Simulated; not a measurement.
**A two-dimensional sheet of C of the honeycomb type: a line through an energy map**

Aim: follow the energy of a two-dimensional sheet of C of the honeycomb type (2 atoms in the cell) along one coordinate, lattice constant a of the sheet (both vectors scaled alike), with the other held at buckling: height of C1 above C2 = 0.429 Å.

Method: DFT PBE+D3(BJ), scalar-relativistic, plane waves, PAW.

27 further runs of the same task are left out: 27 set aside as unsound or not needed.

## (1) The starting structure

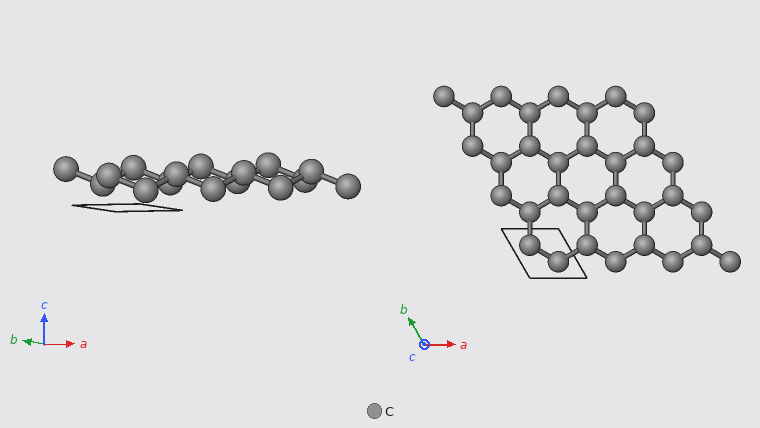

Start, viewed from the side (left, normal up) and from above (right); carbon grey; 4×4 surface cells (two deep in side views), with atoms on the cell's edges repeated; the outline under the slab is one cell, and the vacuum is left out.

As a file:

```xyz
2
Lattice="2.2190 0.0000 0.0000 -1.1095 1.9217 0.0000 0.0000 0.0000 28.0000" Properties=species:S:1:pos:R:3 pbc="T T T"
C     0.0000    1.2811   14.2145
C     1.1095    0.6406   13.7855
```

This is the geometry of the first run shown, built on a cell relaxed beforehand with the same method.

## (2) Plan of the line

Atoms count from 1 in the order of the input.

The lattice constant and the buckling of a sheet are varied, nothing relaxed.

First coordinate, lattice constant a of the sheet (both vectors scaled alike): 8 values from 2.219 to 2.663 Å. Second coordinate, buckling: height of C1 above C2: 8 values from 0.000 to 1.000 Å.

Nothing else is relaxed. Points are written as (first, second).

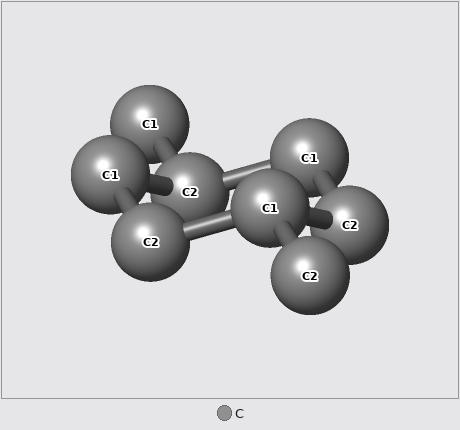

The geometry at (2.219 Å, 0.429 Å).

## (3) The run at (2.219 Å, 0.429 Å)

Along c the cell is not periodic, so the sheet has no images above or below.

Input file input.yaml:

```yaml
crystal:
  lattice:
    - [2.219, 0.0, 0.0]
    - [-1.1095, 1.921710371, 0.0]
    - [0.0, 0.0, 28.0]
  atoms:
    - { symbol: C, position: [0.3333333333, 0.6666666667, 0.5076607143] }
    - { symbol: C, position: [0.6666666667, 0.3333333333, 0.4923392857] }
  periodic: [true, true, false]
basis:
  ecutwfc: 420
kpoints:
  mp_grid: { grid: [21, 21, 1] }
hamiltonian:
  xc: pbe
  pseudopotentials: { kind: paw, paw: { folder: soft_1 } }
  dispersion: d3bj
scf:
  occupations: { method: gaussian, width: 0.1 }
output:
  forces: true
  stress: true
  eigenvalues: true
```

Run with:

```
dft run input.yaml --threads 1 --pin off --max-ram 3072MiB --backend cpu --events-out ev --progress --plain --runs-dir out
```

Standard output, cut to the lines that bear on the results:

```text
Warning: RAYON_NUM_THREADS=1 ignored (pool sized by the plan → 1); use --threads N
[...]
Pseudopotentials: kind: paw
Pseudopotential: C, paw, valence charge 4, recommended cutoff 420 eV (normal), <dir>
Functional definition: PBE
[...]
Crystal: 2 atoms, lattice volume = 119.400 Å³
Basis set: ecut = 420 eV, 2373 PW (Γ), exchange–correlation on 30×30×384 points (8 copies of the dense FFT grid, shifted against one another)
Bands: 8, of which v1, the nominal top of the filled ones, is band 4 counted from 1 (3 counted from 0)
Symmetry: 12 space group operations
Space group: P-3m1 (ITA 164), of the structure as read, at distance tolerance 4.9e-5 Å
k-points: 48 of 441
[...]
SCF iter   1: F=—  HF=-501.172932 eV  |F-HF|=—  |Δ(HF+E_count)|=         —  Δρ=6.19e-2  dr2=4.74e0  ethr=3.10e-3  ⟨swp⟩=10.3  Hψ=4868  notcnv=0
[...]
SCF iter   7: F=-498.965249 eV  HF=-498.965249 eV  |F-HF|=2.30e-8  |Δ(HF+E_count)|=   6.00e-8  Δρ=2.69e-6  dr2=3.63e-8  ethr=1.25e-9  ⟨swp⟩=15.4  Hψ=5287  notcnv=0
[...]
SCF converged after 7 iterations
Free energy (F): -498.965249 eV
[...]
E sigma→0 (E₀):  -498.964993 eV
Entropy (-TS):   -0.000512 eV (-0.256 meV/atom)
Fermi energy:    -3.498108 eV
[...]
--- Forces (eV/Å), atoms counted from 1 ---
  atom   1  C     -0.00000000    -0.00000000    -6.78057616
  atom   2  C      0.00000000     0.00000000     6.78057616
[...]
--- 2D stress c σ (N/m, compression-positive) ---
       56.385172       0.000000       0.000000
        0.000000      56.385172       0.000000
        0.000000       0.000000       0.000000
  P = ½ c Tr σ = 56.3852 N/m
--- Band table (eV; the first three rows and the last of 48) ---
  k-point 0: bands = ["-24.9970", "-12.7919", "-3.9557", "-3.9557", "-2.4256", "-0.2574 (-0.2617°)", "0.1928", "0.4687"]
[...]
  ° read free of the cell's end (the report's vacuum.weakly_bound_levels)
```

Wall time 4.8 s (1 thread of Arm Neoverse V1, shared host); peak memory 0.34 GiB.

Read from this run: work function 3.50 eV.

## (4) The run at (2.283 Å, 0.429 Å)

input.yaml: that of step 3 with these lines changed.

```diff
@@ -2,4 +2,4 @@
   lattice:
-    - [2.219, 0.0, 0.0]
-    - [-1.1095, 1.921710371, 0.0]
+    - [2.283, 0.0, 0.0]
+    - [-1.1415, 1.9771359968, 0.0]
     - [0.0, 0.0, 28.0]
```

Run with:

```
dft run input.yaml --threads 1 --pin off --max-ram 3072MiB --backend cpu --events-out ev --progress --plain --runs-dir out
```

Standard output, cut to the lines that bear on the results:

```text
[...]
SCF converged after 7 iterations
Free energy (F): -499.688865 eV
[...]
E sigma→0 (E₀):  -499.688610 eV
Entropy (-TS):   -0.000512 eV (-0.256 meV/atom)
Fermi energy:    -3.859109 eV
[...]
--- Forces (eV/Å), atoms counted from 1 ---
  atom   1  C      0.00000000     0.00000000    -7.18830011
  atom   2  C     -0.00000000    -0.00000000     7.18830011
[...]
--- 2D stress c σ (N/m, compression-positive) ---
       37.447216      -0.000000       0.000000
       -0.000000      37.447216       0.000000
        0.000000       0.000000       0.000000
  P = ½ c Tr σ = 37.4472 N/m
--- Band table (eV; the first three rows and the last of 48) ---
  k-point 0: bands = ["-24.5299", "-12.4606", "-4.5495", "-4.5495", "-2.3604", "-0.2378 (-0.2426°)", "0.2037", "0.4737"]
[...]
  ° read free of the cell's end (the report's vacuum.weakly_bound_levels)
```

Wall time 5 s (1 thread of Arm Neoverse V1, shared host); peak memory 0.35 GiB.

This gives work function 3.86 eV.

## (5) Point (2.346 Å, 0.429 Å)

input.yaml: that of step 4 with these lines changed.

```diff
@@ -2,4 +2,4 @@
   lattice:
-    - [2.283, 0.0, 0.0]
-    - [-1.1415, 1.9771359968, 0.0]
+    - [2.346, 0.0, 0.0]
+    - [-1.173, 2.0316955973, 0.0]
     - [0.0, 0.0, 28.0]
```

Run with:

```
dft run input.yaml --threads 1 --pin off --max-ram 3072MiB --backend cpu --events-out ev --progress --plain --runs-dir out
```

Standard output, cut to the lines that bear on the results:

```text
Warning: RAYON_NUM_THREADS=1 ignored (pool sized by the plan → 1); use --threads N
[...]
[... 3 set-up lines as earlier in the session ...]
[...]
Crystal: 2 atoms, lattice volume = 133.458 Å³
Basis set: ecut = 420 eV, 2529 PW (Γ), exchange–correlation on 32×32×384 points (8 copies of the dense FFT grid, shifted against one another)
Bands: 8, of which v1, the nominal top of the filled ones, is band 4 counted from 1 (3 counted from 0)
[... 1 set-up line as earlier in the session ...]
Space group: P-3m1 (ITA 164), of the structure as read, at distance tolerance 5.1e-5 Å
k-points: 48 of 441
[...]
SCF iter   1: F=—  HF=-501.585902 eV  |F-HF|=—  |Δ(HF+E_count)|=         —  Δρ=4.85e-2  dr2=3.17e0  ethr=3.10e-3  ⟨swp⟩=9.4  Hψ=4426  notcnv=0
[...]
SCF iter   6: F=-500.158699 eV  HF=-500.158699 eV  |F-HF|=1.72e-8  |Δ(HF+E_count)|=   5.63e-7  Δρ=5.75e-6  dr2=5.86e-8  ethr=1.25e-9  ⟨swp⟩=13.1  Hψ=5103  notcnv=0
[...]
SCF converged after 6 iterations
Free energy (F): -500.158699 eV
[...]
E sigma→0 (E₀):  -500.158443 eV
Entropy (-TS):   -0.000512 eV (-0.256 meV/atom)
Fermi energy:    -4.173814 eV
[...]
--- Forces (eV/Å), atoms counted from 1 ---
  atom   1  C     -0.00000000     0.00000000    -7.39127873
  atom   2  C      0.00000000    -0.00000000     7.39127873
[...]
--- 2D stress c σ (N/m, compression-positive) ---
       22.650194      -0.000000       0.000000
       -0.000000      22.650194       0.000000
        0.000000       0.000000       0.000000
  P = ½ c Tr σ = 22.6502 N/m
--- Band table (eV; the first three rows and the last of 48) ---
  k-point 0: bands = ["-24.0903", "-12.1599", "-5.0618", "-5.0618", "-2.3097", "-0.2280 (-0.2330°)", "0.2100", "0.4823"]
[...]
  ° read free of the cell's end (the report's vacuum.weakly_bound_levels)
```

Wall time 5 s (1 thread of Arm Neoverse V1, shared host); peak memory 0.35 GiB.

Read from this run: work function 4.17 eV.

## (6) The run at (2.473 Å, 0.429 Å)

input.yaml: that of step 5 with these lines changed.

```diff
@@ -2,4 +2,4 @@
   lattice:
-    - [2.346, 0.0, 0.0]
-    - [-1.173, 2.0316955973, 0.0]
+    - [2.473, 0.0, 0.0]
+    - [-1.2365, 2.1416808236, 0.0]
     - [0.0, 0.0, 28.0]
```

Run with:

```
dft run input.yaml --threads 1 --pin off --max-ram 3072MiB --backend cpu --events-out ev --progress --plain --runs-dir out
```

Standard output, cut to the lines that bear on the results:

```text
Warning: RAYON_NUM_THREADS=1 ignored (pool sized by the plan → 1); use --threads N
[...]
[... 3 set-up lines as earlier in the session ...]
[...]
Crystal: 2 atoms, lattice volume = 148.299 Å³
Basis set: ecut = 420 eV, 2775 PW (Γ), exchange–correlation on 36×36×384 points (8 copies of the dense FFT grid, shifted against one another)
Bands: 8, of which v1, the nominal top of the filled ones, is band 4 counted from 1 (3 counted from 0)
[... 1 set-up line as earlier in the session ...]
Space group: P-3m1 (ITA 164), of the structure as read, at distance tolerance 5.3e-5 Å
k-points: 48 of 441
[...]
SCF iter   1: F=—  HF=-501.382617 eV  |F-HF|=—  |Δ(HF+E_count)|=         —  Δρ=3.81e-2  dr2=2.08e0  ethr=3.10e-3  ⟨swp⟩=8.4  Hψ=4031  notcnv=0
[...]
SCF iter   6: F=-500.493838 eV  HF=-500.493838 eV  |F-HF|=7.08e-9  |Δ(HF+E_count)|=   1.96e-7  Δρ=1.72e-6  dr2=3.66e-9  ethr=1.25e-9  ⟨swp⟩=14.0  Hψ=4634  notcnv=0
[...]
SCF converged after 6 iterations
Free energy (F): -500.493838 eV
[...]
E sigma→0 (E₀):  -500.493582 eV
Entropy (-TS):   -0.000512 eV (-0.256 meV/atom)
Fermi energy:    -4.698926 eV
[...]
--- Forces (eV/Å), atoms counted from 1 ---
  atom   1  C     -0.00000000    -0.00000000    -7.35580629
  atom   2  C      0.00000000     0.00000000     7.35580629
[...]
--- 2D stress c σ (N/m, compression-positive) ---
       -0.502262       0.000000       0.000000
        0.000000      -0.502262       0.000000
        0.000000       0.000000       0.000000
  P = ½ c Tr σ = -0.5023 N/m
--- Band table (eV; the first three rows and the last of 48) ---
  k-point 0: bands = ["-23.2527", "-11.6133", "-5.9000", "-5.9000", "-2.2399", "-0.2182 (-0.2236°)", "0.2036", "0.4881"]
[...]
  ° read free of the cell's end (the report's vacuum.weakly_bound_levels)
```

Wall time 5 s (1 thread of Arm Neoverse V1, shared host); peak memory 0.36 GiB.

From the log: work function 4.70 eV.

## (7) Point (2.536 Å, 0.429 Å)

input.yaml: that of step 6 with these lines changed.

```diff
@@ -2,4 +2,4 @@
   lattice:
-    - [2.473, 0.0, 0.0]
-    - [-1.2365, 2.1416808236, 0.0]
+    - [2.536, 0.0, 0.0]
+    - [-1.268, 2.196240424, 0.0]
     - [0.0, 0.0, 28.0]
```

Run with:

```
dft run input.yaml --threads 1 --pin off --max-ram 3072MiB --backend cpu --events-out ev --progress --plain --runs-dir out
```

Standard output, cut to the lines that bear on the results:

```text
Warning: RAYON_NUM_THREADS=1 ignored (pool sized by the plan → 1); use --threads N
[...]
[... 3 set-up lines as earlier in the session ...]
[...]
Crystal: 2 atoms, lattice volume = 155.951 Å³
Basis set: ecut = 420 eV, 3099 PW (Γ), exchange–correlation on 36×36×384 points (8 copies of the dense FFT grid, shifted against one another)
Bands: 8, of which v1, the nominal top of the filled ones, is band 4 counted from 1 (3 counted from 0)
[... 1 set-up line as earlier in the session ...]
Space group: P-3m1 (ITA 164), of the structure as read, at distance tolerance 5.4e-5 Å
k-points: 48 of 441
[...]
SCF iter   1: F=—  HF=-501.105775 eV  |F-HF|=—  |Δ(HF+E_count)|=         —  Δρ=3.40e-2  dr2=1.67e0  ethr=3.10e-3  ⟨swp⟩=8.1  Hψ=3929  notcnv=0
[...]
SCF iter   6: F=-500.415337 eV  HF=-500.415337 eV  |F-HF|=1.17e-8  |Δ(HF+E_count)|=   2.84e-7  Δρ=1.25e-6  dr2=1.36e-9  ethr=1.25e-9  ⟨swp⟩=13.9  Hψ=4201  notcnv=0
[...]
SCF converged after 6 iterations
Free energy (F): -500.415337 eV
[...]
E sigma→0 (E₀):  -500.415081 eV
Entropy (-TS):   -0.000512 eV (-0.256 meV/atom)
Fermi energy:    -4.914046 eV
[...]
--- Forces (eV/Å), atoms counted from 1 ---
  atom   1  C      0.00000000    -0.00000000    -7.17082861
  atom   2  C     -0.00000000     0.00000000     7.17082861
[...]
--- 2D stress c σ (N/m, compression-positive) ---
       -8.320415      -0.000000       0.000000
       -0.000000      -8.320415      -0.000000
        0.000000       0.000000       0.000000
  P = ½ c Tr σ = -8.3204 N/m
--- Band table (eV; the first three rows and the last of 48) ---
  k-point 0: bands = ["-22.8606", "-11.3687", "-6.2356", "-6.2356", "-2.2214", "-0.2139 (-0.2194°)", "0.1989", "0.4906"]
[...]
  ° read free of the cell's end (the report's vacuum.weakly_bound_levels)
```

Wall time 5.1 s (1 thread of Arm Neoverse V1, shared host); peak memory 0.36 GiB.

Read from this run: work function 4.91 eV.

## (8) Changing settings: chi_scale 0.3, mixing.algorithm msr1, mixing.beta 0.9, mixing.ndim 4

input.yaml: that of step 7 with these lines changed.

```diff
@@ -19,5 +19,7 @@
   occupations: { method: gaussian, width: 0.1 }
+  initial_density: { chi_scale: 0.3 }
+  mixing: { algorithm: msr1, beta: 0.9, ndim: 4 }
 output:
   forces: true
+  eigenvalues: true
   stress: true
-  eigenvalues: true
```

Run with:

```
dft run input.yaml --threads 1 --pin off --max-ram 3072MiB --backend cpu --events-out ev --progress --plain --runs-dir out
```

Standard output, cut to the lines that bear on the results:

```text
Warning: RAYON_NUM_THREADS=1 ignored (pool sized by the plan → 1); use --threads N
[...]
[... 3 set-up lines as earlier in the session ...]
[...]
Crystal: 2 atoms, lattice volume = 155.951 Å³
Basis set: ecut = 420 eV, 3099 PW (Γ), exchange–correlation on 36×36×384 points (8 copies of the dense FFT grid, shifted against one another)
Bands: 8, of which v1, the nominal top of the filled ones, is band 4 counted from 1 (3 counted from 0)
[... 2 set-up lines as earlier in the session ...]
k-points: 48 of 441
[...]
SCF iter   1: F=—  HF=-501.105874 eV  |F-HF|=—  |Δ(HF+E_count)|=         —  Δρ=3.40e-2  dr2=1.67e0  ethr=3.10e-3  ⟨swp⟩=8.1  Hψ=3916  notcnv=0
[...]
SCF iter   6: F=-500.415337 eV  HF=-500.415336 eV  |F-HF|=2.12e-8  |Δ(HF+E_count)|=   2.48e-7  Δρ=1.74e-6  dr2=2.48e-9  ethr=1.25e-9  ⟨swp⟩=14.2  Hψ=4222  notcnv=0
[...]
SCF converged after 6 iterations
Free energy (F): -500.415337 eV
[...]
E sigma→0 (E₀):  -500.415081 eV
Entropy (-TS):   -0.000512 eV (-0.256 meV/atom)
Fermi energy:    -4.913961 eV
[...]
--- Forces (eV/Å), atoms counted from 1 ---
  atom   1  C      0.00000000    -0.00000000    -7.17080161
  atom   2  C     -0.00000000     0.00000000     7.17080161
[...]
--- 2D stress c σ (N/m, compression-positive) ---
       -8.320078      -0.000000       0.000000
       -0.000000      -8.320078      -0.000000
        0.000000       0.000000       0.000000
  P = ½ c Tr σ = -8.3201 N/m
--- Band table (eV; the first three rows and the last of 48) ---
  k-point 0: bands = ["-22.8605", "-11.3686", "-6.2355", "-6.2355", "-2.2214", "-0.2137 (-0.2192°)", "0.1992", "0.4907"]
[...]
  ° read free of the cell's end (the report's vacuum.weakly_bound_levels)
```

Run time: 5.1 s. Hardware: 1 thread of Arm Neoverse V1, shared host; peak memory 0.33 GiB.

```tsv
run	ending	energy change	gap (eV)	force (eV/Å)	cycles	time
step 7	converged	0	0.00	7.17	6	5.1 s
variant	converged	0.0 meV/atom	0.00	7.17	6	5.1 s
```

Energy and cycle count are those of the reference, so the change (start and mixing) left the result and the number of cycles as they were.

## (9) Point (2.600 Å, 0.429 Å)

input.yaml: that of step 7 with these lines changed.

```diff
@@ -2,4 +2,4 @@
   lattice:
-    - [2.536, 0.0, 0.0]
-    - [-1.268, 2.196240424, 0.0]
+    - [2.6, 0.0, 0.0]
+    - [-1.3, 2.2516660498, 0.0]
     - [0.0, 0.0, 28.0]
```

Run with:

```
dft run input.yaml --threads 1 --pin off --max-ram 3072MiB --backend cpu --events-out ev --progress --plain --runs-dir out
```

Standard output, cut to the lines that bear on the results:

```text
[...]
SCF converged after 6 iterations
Free energy (F): -500.211156 eV
[...]
E sigma→0 (E₀):  -500.210901 eV
Entropy (-TS):   -0.000512 eV (-0.256 meV/atom)
Fermi energy:    -5.106404 eV
[...]
--- Forces (eV/Å), atoms counted from 1 ---
  atom   1  C      0.00000000     0.00000000    -6.89962167
  atom   2  C      0.00000000    -0.00000000     6.89962167
[...]
--- 2D stress c σ (N/m, compression-positive) ---
      -14.356795      -0.000000       0.000000
       -0.000000     -14.356795       0.000000
        0.000000       0.000000       0.000000
  P = ½ c Tr σ = -14.3568 N/m
--- Band table (eV; the first three rows and the last of 48) ---
  k-point 0: bands = ["-22.4771", "-11.1360", "-6.5292", "-6.5292", "-2.2140", "-0.2106 (-0.2163°)", "0.1906", "0.4925"]
[...]
  ° read free of the cell's end (the report's vacuum.weakly_bound_levels)
```

Run time: 5.2 s. Hardware: 1 thread of Arm Neoverse V1, shared host; peak memory 0.37 GiB.

Read from this run: work function 5.11 eV.

## (10) The run at (2.663 Å, 0.429 Å)

input.yaml: that of step 9 with these lines changed.

```diff
@@ -2,4 +2,4 @@
   lattice:
-    - [2.6, 0.0, 0.0]
-    - [-1.3, 2.2516660498, 0.0]
+    - [2.663, 0.0, 0.0]
+    - [-1.3315, 2.3062256503, 0.0]
     - [0.0, 0.0, 28.0]
```

Run with:

```
dft run input.yaml --threads 1 --pin off --max-ram 3072MiB --backend cpu --events-out ev --progress --plain --runs-dir out
```

Standard output, cut to the lines that bear on the results:

```text
[...]
SCF converged after 6 iterations
Free energy (F): -499.911810 eV
[...]
E sigma→0 (E₀):  -499.911554 eV
Entropy (-TS):   -0.000512 eV (-0.256 meV/atom)
Fermi energy:    -5.272698 eV
[...]
--- Forces (eV/Å), atoms counted from 1 ---
  atom   1  C      0.00000000     0.00000000    -6.56894747
  atom   2  C     -0.00000000    -0.00000000     6.56894747
[...]
--- 2D stress c σ (N/m, compression-positive) ---
      -18.812336      -0.000000      -0.000000
       -0.000000     -18.812336      -0.000000
        0.000000       0.000000       0.000000
  P = ½ c Tr σ = -18.8123 N/m
--- Band table (eV; the first three rows and the last of 48) ---
  k-point 0: bands = ["-22.1132", "-10.9213", "-6.7763", "-6.7763", "-2.2184", "-0.2084 (-0.2142°)", "0.1777", "0.4925"]
[...]
  ° read free of the cell's end (the report's vacuum.weakly_bound_levels)
```

Run time: 5.8 s. Hardware: 1 thread of Arm Neoverse V1, shared host; peak memory 0.37 GiB.

From the log: work function 5.27 eV.

## (11) Results

```
lattice constant a of the sheet (both vectors scaled alike) (Å)  step  energy (meV/atom)  slope (meV/atom per Å)  work function of the top face (eV)
                                                          2.219     3                764                   −6763                                3.50
                                                          2.283     4                402                   −4621                                3.86
                                                          2.346     5                168                   −2872                                4.17
                                                          2.409     –                 38                   −1287                                4.45
                                                          2.473     6                  0                      67                                4.70
                                                          2.536     7                 39                    1141                                4.91
                                                          2.600     9                141                    2018                                5.11
                                                          2.663    10                291                    2708                                5.27
```

Energies count from the lowest point of the line. Rows without a step come from runs not printed here or follow by symmetry. Slopes come from the forces (and the stress, where the cell changes), not from differences of energies.

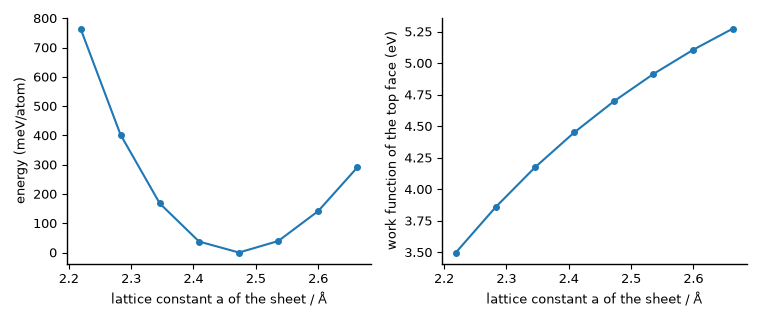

Energy and work function of the top face along the line.

```tsv
run	outcome
step 8, run with chi_scale 0.3, mixing.algorithm msr1, mixing.beta 0.9, mixing.ndim 4 (against step 7)	0.0 meV/atom
```

The lowest point of the line is at 2.473 Å. A fit to energies and slopes at the lowest point and its two neighbours puts the minimum at 2.4693 Å, with a curvature of about 19000 meV/atom per Å². The highest point computed, at 2.219 Å, lies 764 meV/atom above the lowest. This is one cut through a surface in two coordinates; the map's lowest point lies off it.
